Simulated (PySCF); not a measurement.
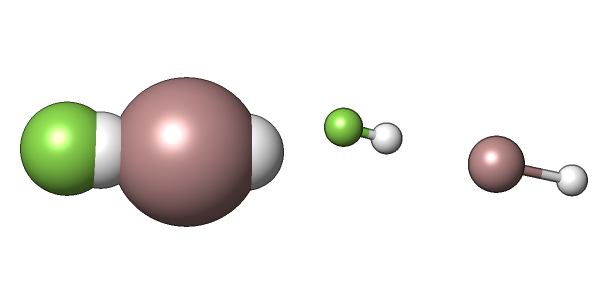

Figure made from data computed with PySCF.

The same structure drawn twice, from different directions. Colours: gallium pink, fluorine green, hydrogen white.

### Give the formula.

FGaH₂, 4 atoms: 1 fluorine, 1 gallium and 2 hydrogen. Judged by distances it falls into 2 fragments: GaH, HF.

### How many bonds of each kind are drawn?

1 F–H, 1 Ga–H. Sticks follow a distance rule.

### Give the symmetry (Schoenflies symbol).

C∞v.

Timing: the PBE0-D4/def2-TZVP run behind this (4 atoms in its input) took 88 s of wall time on 4 threads of Arm Neoverse V1. The host was shared with other jobs.
